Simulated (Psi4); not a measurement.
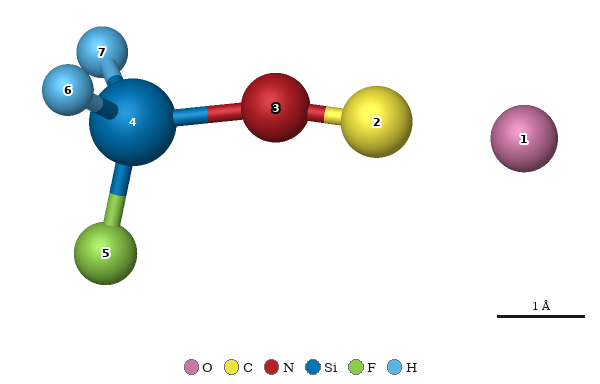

The structure as given in the input (ball-and-stick view, seen at a tilt; atoms are numbered from 1 in the order of the input). Sticks are drawn by distance; a stretched bond gets none, so the picture shows separate pieces.

Single-point calculation, with input and output: CH2FNOSi

The run: single-point calculation of CH2FNOSi. Method and program: CCSD/cc-pVDZ, RHF (Psi4 1.11).

A bond length was changed on purpose from its optimised value.

### Output
```
Psi4 1.11 release

   => Loading Basis Set <=

    Name: CC-PVDZ
    Role: ORBITAL
    Keyword: BASIS

         ---------------------------------------------------------
                                   SCF
                              RHF Reference
                        1 Threads,   2098 MiB Core
         ---------------------------------------------------------

  ==> Geometry <==

    Molecular point group: c1
    Full point group: C1

    Geometry (in Angstrom), charge = 0, multiplicity = 1:

       Center              X                  Y                   Z               Mass
    ------------   -----------------  -----------------  -----------------  -----------------
         O           -0.707253000000    -3.453564000000    -0.699954000000    15.994914619570
         C           -0.306900000000    -1.816900000000    -0.256100000000    12.000000000000
         N           -0.019000000000    -0.706200000000     0.076100000000    14.003074004430
         SI           0.212100000000     0.968300000000     0.188900000000    27.976926534650
         F           -0.420200000000     1.671000000000    -1.091000000000    18.998403162730
         H           -0.490300000000     1.470300000000     1.384800000000     1.007825032230
         H            1.659300000000     1.253600000000     0.203700000000     1.007825032230

  Running in c1 symmetry.

  Rotational constants: A =      0.37651  B =      0.05112  C =      0.04576 [cm^-1]
  Rotational constants: A =  11287.43778  B =   1532.57116  C =   1371.79971 [MHz]
  Nuclear repulsion =  192.249728400742271

  Charge       = 0
  Multiplicity = 1
  Electrons    = 46
  Nalpha       = 23
  Nbeta        = 23

  ==> Algorithm <==

  SCF Algorithm Type is PK.
  DIIS enabled.
  MOM disabled.
  Fractional occupation disabled.
  Guess Type is SAD.
  Energy threshold   = 1.00e-09
  Density threshold  = 1.00e-08
  Integral threshold = 1.00e-12

  ==> Primary Basis <==

  Basis Set: CC-PVDZ
    Blend: CC-PVDZ
    Number of shells: 38
    Number of basis functions: 84
    Number of Cartesian functions: 89
    Spherical Harmonics?: true
    Max angular momentum: 2

  ==> Integral Setup <==

  Using in-core PK algorithm.
   Calculation information:
      Number of atoms:                   7
      Number of AO shells:              38
      Number of primitives:            148
      Number of atomic orbitals:        89
      Number of basis functions:        84

      Integral cutoff                 1.00e-12
      Number of threads:                 1

  Performing in-core PK
  Using 12748470 doubles for integral storage.
  We computed 234862 shell quartets total.
  Whereas there are 274911 unique shell quartets.

  ==> DiskJK: Disk-Based J/K Matrices <==

    J tasked:                  Yes
    K tasked:                  Yes
    wK tasked:                  No
    Memory [MiB]:             1573
    Schwarz Cutoff:          1E-12

  Minimum eigenvalue in the overlap matrix is 4.8480301030E-03.
  Reciprocal condition number of the overlap matrix is 1.2470285506E-03.
    Using symmetric orthogonalization.

  ==> Pre-Iterations <==

  SCF Guess: Superposition of Atomic Densities via on-the-fly atomic UHF (no occupation information).

   -------------------------
    Irrep   Nso     Nmo
   -------------------------
     A         84      84
   -------------------------
    Total      84      84
   -------------------------

  ==> Iterations <==

                        Total Energy        Delta E     RMS |[F,P]|

   @RHF iter SAD:  -554.90036582977325   -5.54900e+02   0.00000e+00
   @RHF iter   1:  -556.34941898478689   -1.44905e+00   8.39551e-03 DIIS/ADIIS
   @RHF iter   2:  -556.23970686563382    1.09712e-01   1.09953e-02 DIIS/ADIIS
   @RHF iter   3:  -556.62047674875703   -3.80770e-01   1.44172e-03 DIIS/ADIIS
   @RHF iter   4:  -556.63476497913200   -1.42882e-02   8.80646e-04 DIIS/ADIIS
   @RHF iter   5:  -556.64252499680742   -7.76002e-03   3.62178e-04 DIIS/ADIIS
   @RHF iter   6:  -556.64479992733982   -2.27493e-03   1.43468e-04 DIIS/ADIIS
   @RHF iter   7:  -556.64504900019472   -2.49073e-04   5.28367e-05 DIIS
   @RHF iter   8:  -556.64506083921106   -1.18390e-05   1.00654e-05 DIIS
   @RHF iter   9:  -556.64506129073686   -4.51526e-07   2.50989e-06 DIIS
   @RHF iter  10:  -556.64506132316592   -3.24291e-08   5.37808e-07 DIIS
   @RHF iter  11:  -556.64506132642384   -3.25792e-09   2.29812e-07 DIIS
   @RHF iter  12:  -556.64506132750807   -1.08423e-09   1.40284e-07 DIIS
   @RHF iter  13:  -556.64506132817564   -6.67569e-10   8.09222e-08 DIIS
   @RHF iter  14:  -556.64506132846714   -2.91493e-10   3.27943e-08 DIIS
   @RHF iter  15:  -556.64506132850875   -4.16094e-11   1.38812e-08 DIIS
   @RHF iter  16:  -556.64506132851295   -4.20641e-12   6.83108e-09 DIIS
  Energy and wave function converged.

  ==> Post-Iterations <==

    Orbital Energies [Eh]
    ---------------------

    Doubly Occupied:

       1A    -68.904640     2A    -26.323156     3A    -20.598237
       4A    -15.649365     5A    -11.423416     6A     -6.246148
       7A     -4.354570     8A     -4.352906     9A     -4.351138
      10A     -1.625630    11A     -1.314975    12A     -1.201274
      13A     -0.906585    14A     -0.761173    15A     -0.702271
      16A     -0.699777    17A     -0.623452    18A     -0.596578
      19A     -0.581451    20A     -0.569106    21A     -0.515390
      22A     -0.467415    23A     -0.464630

    Virtual:

      24A      0.084297    25A      0.108679    26A      0.137168
      27A      0.172035    28A      0.177875    29A      0.223960
      30A      0.244017    31A      0.348114    32A      0.364354
      33A      0.440820    34A      0.501664    35A      0.542575
      36A      0.564175    37A      0.569821    38A      0.588134
      39A      0.636550    40A      0.704887    41A      0.716251
      42A      0.740863    43A      0.894287    44A      0.977932
      45A      1.048716    46A      1.099394    47A      1.124387
      48A      1.168989    49A      1.289306    50A      1.291092
      51A      1.308938    52A      1.311984    53A      1.333984
      54A      1.428405    55A      1.465702    56A      1.498057
      57A      1.547189    58A      1.572315    59A      1.580439
      60A      1.655084    61A      1.657970    62A      1.728080
      63A      1.796680    64A      1.811663    65A      2.057108
      66A      2.079152    67A      2.095676    68A      2.194880
      69A      2.263808    70A      2.474956    71A      2.539744
      72A      2.575302    73A      2.619434    74A      2.997465
      75A      2.997468    76A      3.116782    77A      3.119896
      78A      3.182645    79A      3.595493    80A      3.962901
      81A      3.963643    82A      4.031832    83A      4.042093
      84A      4.257260

    Final Occupation by Irrep:
              A
    DOCC [    23 ]
    NA   [    23 ]
    NB   [    23 ]

  @RHF Final Energy:  -556.64506132851295

   => Energetics <=

    Nuclear Repulsion Energy =            192.2497284007422707
    One-Electron Energy =               -1151.3230066104549678
    Two-Electron Energy =                 402.4282168811997735
    Total Energy =                       -556.6450613285129521

Computation Completed

Properties will be evaluated at   0.000000,   0.000000,   0.000000 [a0]

Properties computed using the SCF density matrix

 Multipole Moments:

 ------------------------------------------------------------------------------------
     Multipole            Electronic (a.u.)      Nuclear  (a.u.)        Total (a.u.)
 ------------------------------------------------------------------------------------

 L = 1.  Multiply by 2.5417464519 to convert [e a0] to [Debye]
 Dipole X            :         14.3566590          -13.7493147            0.6073443
 Dipole Y            :         24.4582353          -22.9681320            1.4901034
 Dipole Z            :         23.8769359          -23.0346881            0.8422478
 Magnitude           :                                                    1.8162204

 ------------------------------------------------------------------------------------

	total time  =          4 seconds =       0.07 minutes
 MINTS: Wrapper to libmints.

   Calculation information:
      Number of threads:                 1
      Number of atoms:                   7
      Number of AO shells:              38
      Number of SO shells:              38
      Number of primitives:            148
      Number of atomic orbitals:        89
      Number of basis functions:        84

      Number of irreps:                  1
      Integral cutoff                 1.00e-12
      Number of functions per irrep: [  84 ]

 OEINTS: Overlap, kinetic, potential, dipole, and quadrupole integrals
         stored in file 35.

      Computing two-electron integrals...done
      Computed 5189521 non-zero two-electron integrals.
        Stored in file 33.

	Wfn Parameters:
	--------------------
	Wavefunction         = CCSD
	Number of irreps     = 1
	Number of MOs        = 84
	Number of active MOs = 75
	AO-Basis             = NONE
	Semicanonical        = false
	Reference            = RHF
	Print Level          = 1

	IRREP	# MOs	# FZDC	# DOCC	# SOCC	# VIRT	# FZVR
	-----	-----	------	------	------	------	------
	 A	   84	    9	    14	    0	    61	    0
	Transforming integrals...
	IWL integrals will be deleted.
	(OO|OO)...
	Presorting SO-basis two-electron integrals.
	Sorting File: SO Ints (nn|nn) nbuckets = 1
	Constructing frozen core operators
	Starting first half-transformation.
	Sorting half-transformed integrals.
	First half integral transformation complete.
	Starting second half-transformation.
	Two-electron integral transformation complete.
	(OO|OV)...
	Starting second half-transformation.
	Two-electron integral transformation complete.
	(OO|VV)...
	Starting second half-transformation.
	Two-electron integral transformation complete.
	(OV|OO)...
	Starting first half-transformation.
	Sorting half-transformed integrals.
	First half integral transformation complete.
	Starting second half-transformation.
	Two-electron integral transformation complete.
	(OV|OV)...
	Starting second half-transformation.
	Two-electron integral transformation complete.
	(OV|VV)...
	Starting second half-transformation.
	Two-electron integral transformation complete.
	(VV|OO)...
	Starting first half-transformation.
	Sorting half-transformed integrals.
	First half integral transformation complete.
	Starting second half-transformation.
	Two-electron integral transformation complete.
	(VV|OV)...
	Starting second half-transformation.
	Two-electron integral transformation complete.
	(VV|VV)...
	Starting second half-transformation.
	Two-electron integral transformation complete.
	Frozen core energy     =   -620.45603219576390

	Size of irrep 0 of <ab|cd> integrals:     13.846 (MW) /    110.767 (MB)
	Total:                                    13.846 (MW) /    110.767 (MB)

	Size of irrep 0 of <ia|bc> integrals:      3.178 (MW) /     25.422 (MB)
	Total:                                     3.178 (MW) /     25.422 (MB)

	Size of irrep 0 of tijab amplitudes:       0.729 (MW) /      5.835 (MB)
	Total:                                     0.729 (MW) /      5.835 (MB)

	Nuclear Rep. energy          =    192.24972840074227
	SCF energy                   =   -556.64506132851295
	One-electron energy          =   -234.81809705738115
	Two-electron energy          =    106.37933952388993
	Reference energy             =   -556.64506132851284

	total time  =          2 seconds =       0.03 minutes
            **************************
            *                        *
            *        CCENERGY        *
            *                        *
            **************************

    Nuclear Rep. energy (wfn)     =  192.249728400742271
    SCF energy          (wfn)     = -556.645061328512952
    Reference energy    (file100) = -556.645061328512838

    Input parameters:
    -----------------
    Wave function   =     CCSD
    Reference wfn   =     RHF
    Brueckner       =     No
    Memory (Mbytes) =     2200.0
    Maxiter         =     50
    R_Convergence   =     1.0e-07
    E_Convergence   =     1.0e-09
    Restart         =     Yes
    DIIS            =     Yes
    AO Basis        =     NONE
    ABCD            =     NEW
    Cache Level     =     2
    Cache Type      =     LOW
    Print Level     =     1
    Num. of threads =     1
    # Amps to Print =     10
    Print MP2 Amps? =     No
    Analyze T2 Amps =     No
    Print Pair Ener =     No
    Local CC        =     No
    SCS-MP2         =     False
    SCSN-MP2        =     False
    SCS-CCSD        =     False

MP2 correlation energy -0.7209135653311681
                Solving CC Amplitude Equations
                ------------------------------
  Iter             Energy              RMS        T1Diag      D1Diag    New D1Diag    D2Diag
  ----     ---------------------    ---------   ----------  ----------  ----------   --------
     0        -0.720913565331168    0.000e+00    0.000000    0.000000    0.000000    0.152716
     1        -0.722586114491174    1.167e-01    0.017750    0.052742    0.052742    0.160201
     2        -0.748895895224925    5.117e-02    0.019281    0.055546    0.055546    0.175270
     3        -0.760082423465773    3.503e-02    0.026549    0.080493    0.080493    0.186065
     4        -0.762118145555420    1.803e-02    0.031190    0.095565    0.095565    0.193325
     5        -0.763365365692642    1.182e-02    0.035585    0.111947    0.111947    0.200516
     6        -0.763917217098780    3.698e-03    0.036782    0.116740    0.116740    0.202009
     7        -0.763911188829185    1.652e-03    0.037060    0.118067    0.118067    0.201987
     8        -0.763917569964004    5.463e-04    0.037142    0.118528    0.118528    0.201996
     9        -0.763943992984910    2.448e-04    0.037158    0.118666    0.118666    0.201980
    10        -0.763936920078823    1.298e-04    0.037172    0.118786    0.118786    0.201950
    11        -0.763937519358765    6.540e-05    0.037169    0.118818    0.118818    0.201930
    12        -0.763936908303949    4.027e-05    0.037174    0.118874    0.118874    0.201924
    13        -0.763935952232910    2.250e-05    0.037173    0.118886    0.118886    0.201920
    14        -0.763936381137565    1.171e-05    0.037173    0.118901    0.118901    0.201920
    15        -0.763936285949458    6.886e-06    0.037173    0.118904    0.118904    0.201921
    16        -0.763936255129921    3.247e-06    0.037172    0.118905    0.118905    0.201921
    17        -0.763936124635829    1.871e-06    0.037172    0.118904    0.118904    0.201921
    18        -0.763936080659534    9.569e-07    0.037172    0.118904    0.118904    0.201921
    19        -0.763936042223174    5.759e-07    0.037172    0.118904    0.118904    0.201921
    20        -0.763936031998899    3.893e-07    0.037172    0.118904    0.118904    0.201921
    21        -0.763936034782316    2.487e-07    0.037172    0.118904    0.118904    0.201921
    22        -0.763936043474347    1.418e-07    0.037172    0.118904    0.118904    0.201921
    23        -0.763936047232698    6.708e-08    0.037172    0.118904    0.118904    0.201921
    24        -0.763936048288014    2.881e-08    0.037172    0.118904    0.118904    0.201921
    25        -0.763936049151602    1.701e-08    0.037172    0.118904    0.118904    0.201921
    26        -0.763936049030129    9.935e-09    0.037172    0.118904    0.118904    0.201921

    Iterations converged.

    Largest TIA Amplitudes:
             12   0        -0.0866951957
             13   1        -0.0829141973
             11   1        -0.0495603025
             12   4         0.0491124467
             10   3        -0.0444692353
              9   2         0.0421726882
              8   1        -0.0403657972
             10   2         0.0394924226
              9   0        -0.0353562773
             10   0         0.0347828728

    Largest TIjAb Amplitudes:
      8   8   1   1        -0.0497561710
      9   9   0   0        -0.0346631010
     10  10   2   2        -0.0303031243
     13  13   1   1        -0.0297869478
      9   9   4   4        -0.0285241894
      9   9   0   4         0.0282653009
      9   9   4   0         0.0282653009
     10  10   3   3        -0.0276101715
     10  13   2   1        -0.0253929932
     13  10   1   2        -0.0253929932

    SCF energy       (wfn)                    = -556.645061328512952
    Reference energy (file100)                = -556.645061328512838

    Opposite-spin MP2 correlation energy      =   -0.536072830705806
    Same-spin MP2 correlation energy          =   -0.184840734625362
    Singles MP2 correlation energy            =   -0.000000000000000
    MP2 correlation energy                    =   -0.720913565331168
      * MP2 total energy                      = -557.365974893844054

    Opposite-spin CCSD correlation energy     =   -0.596460783751166
    Same-spin CCSD correlation energy         =   -0.167475265278963
    Singles CCSD correlation energy           =    0.000000000000000
    CCSD correlation energy                   =   -0.763936049030129
      * CCSD total energy                     = -557.408997377542960
```

### Standard output
```
ccsd energy: -557.4089973775 Eh
```

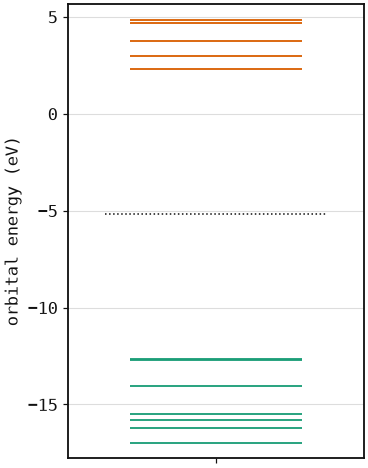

Orbital energies near the frontier (SCF reference); the dotted line parts filled from empty levels, and levels within 0.02 eV of each other stand side by side. Highest filled −12.64 eV, lowest empty 2.29 eV, 14.93 eV apart.

This output came from the following input.

### The input (calc.py)
```python
import psi4

psi4.set_memory('2200 MB')
psi4.set_num_threads(1)
psi4.set_output_file('output.dat', False)

geom = psi4.geometry("""
0 1
O     -0.707253    -3.453564    -0.699954
C     -0.306900    -1.816900    -0.256100
N     -0.019000    -0.706200     0.076100
Si     0.212100     0.968300     0.188900
F     -0.420200     1.671000    -1.091000
H     -0.490300     1.470300     1.384800
H      1.659300     1.253600     0.203700
symmetry c1
no_reorient
no_com
""")

psi4.set_options({
    'basis': 'cc-pVDZ',
    'puream': True,
    'e_convergence': 1e-09,
    'd_convergence': 1e-08,
    'scf_type': 'pk',
    'num_frozen_docc': 9,
})

e_tot, wfn = psi4.energy("ccsd", molecule=geom, return_wfn=True)
print(f'ccsd energy: {e_tot:.10f} Eh')
```

Launch command:
```bash
python calc.py
```

### Summary

| quantity | value |
| --- | --- |
| outcome | converged |
| total energy | −557.408997 hartree |
| SCF energy | −556.645061 hartree |
| MP2 energy | −557.365975 hartree |
| CCSD energy | −557.408997 hartree |
| correlation energy | −0.763936 hartree |
| basis functions | 84 |
| T1 diagnostic | 0.037 |
| HOMO of the SCF reference | −12.64 eV |
| LUMO of the SCF reference | 2.29 eV |
| hardware | 1 thread of Intel Xeon (Granite Rapids), 64 GiB of memory available, shared host |
| wall time | 25 s |
| peak memory | 0.47 GiB |

### Notes

Further notes kept with the run: large T1.
